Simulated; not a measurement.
## Electronic structure of H$_{6}$Si$_{2}$···H$_{4}$OSi in real space

The calculation's input:

```
crystal:
  periodic: [false, false, false]
  atoms:
    - { symbol: Si, position_ang: [-1.545333, -0.550604, 1.181473] }
    - { symbol: Si, position_ang: [0.490538, -0.371722, 2.144185] }
    - { symbol: H, position_ang: [-1.550207, -1.557117, 0.08606] }
    - { symbol: H, position_ang: [-2.468619, -1.040684, 2.256355] }
    - { symbol: H, position_ang: [-2.058899, 0.762029, 0.704775] }
    - { symbol: H, position_ang: [1.030622, 0.446149, -0.398004] }
    - { symbol: O, position_ang: [0.304122, 0.488942, -1.037082] }
    - { symbol: Si, position_ang: [0.64727, 0.664154, -2.662982] }
    - { symbol: H, position_ang: [1.592803, 0.091699, 1.23867] }
    - { symbol: H, position_ang: [0.442226, 0.602189, 3.275514] }
    - { symbol: H, position_ang: [0.928979, -1.692642, 2.687679] }
    - { symbol: H, position_ang: [-0.666478, 0.699833, -3.355535] }
    - { symbol: H, position_ang: [1.459967, -0.473558, -3.189842] }
    - { symbol: H, position_ang: [1.392908, 1.931232, -2.931366] }
basis:
  gaussian: { orbitals: def2-SVP }
hamiltonian:
  xc: b3lyp
  dispersion: d4
relax:
  f_tol: 0.03
  max_steps: 50
output:
  orbitals: {}
```

Command:

```sh
dft run input.yaml --threads 2 --pin off --max-ram 3072MiB --backend cpu --events-out ev --progress --plain --runs-dir out
```

The fields are those of the run's last geometry, not of the input's.

The calculation used RKS B3LYP-D4/def2-SVP.

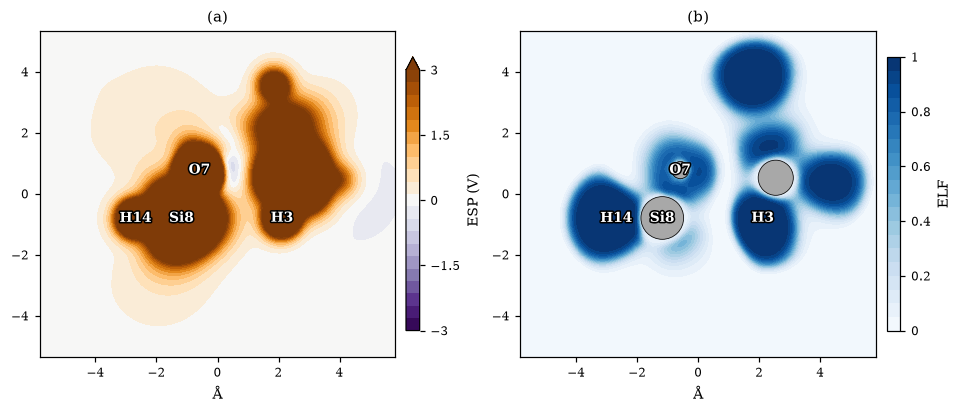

Figure 1. (a) electrostatic potential; (b) ELF on the plane of atoms O7, Si8 and H14. Grey discs cover the atomic cores in the ELF map.

### Interpret the plot.

- The plane passes through H, O and Si nuclei.
- Si–O (1.68 Å): the ELF peaks at about 0.85 between the atoms: a shared but strongly polarised pair.
- Si–H (1.49 Å): the ELF climbs to about 1 towards the hydrogen, as it does in any bond to H.
- Outside the dense part of the complex the potential is most negative (−0.4 V) near O7.

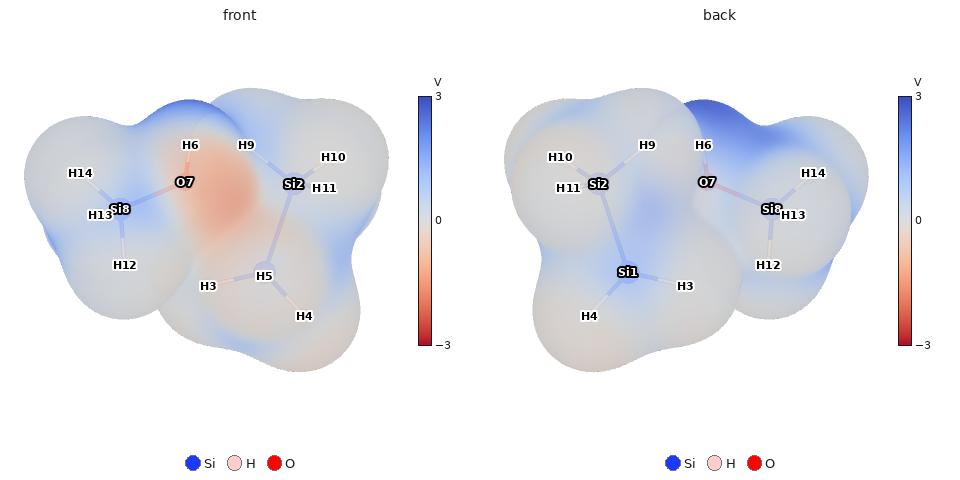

Figure 2. The electrostatic potential painted on the density surface at 0.002 e/bohr³, seen from the front and from behind; red is negative and blue positive.

### Where is the surface potential most negative and most positive?

The most negative region (about −1.2 V) lies over O7, the most positive (about +2.5 V) over H6. O7 is a likely acceptor of a hydrogen bond.

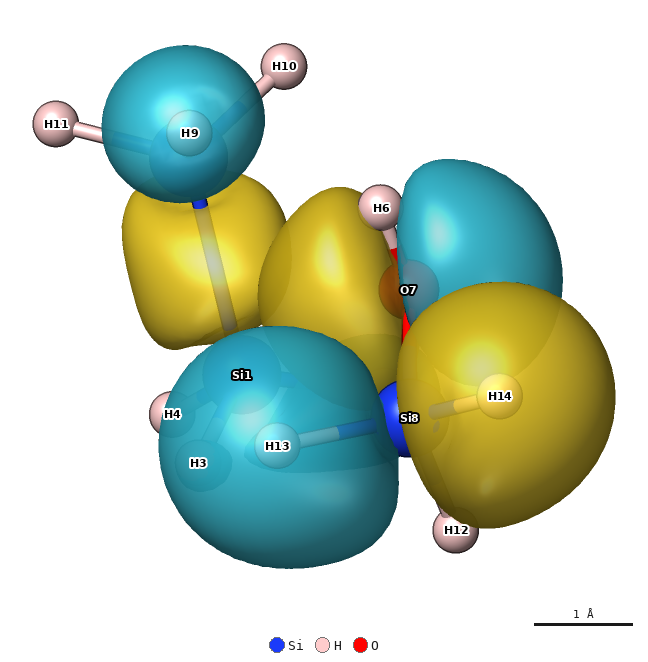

Figure 3. The HOMO−1 at ±0.06 Å⁻³ᐟ² (yellow and cyan are the two phases), seen at an oblique angle.

### Describe this orbital and give its energy.

Its weight (Hirshfeld) is mainly on O7 (about 40 %), Si8 (about 20 %), H13 (about 15 %) and H14 (about 10 %). Its energy is −8.52 eV.

The B3LYP-D4/def2-SVP relaxation behind this (14 atoms in its input) took 45 s of wall time on 2 threads of Intel Xeon 6975P-C (Granite Rapids), with a peak memory of 0.3 GiB. The host was shared, so the time is rough. The program was a development build.
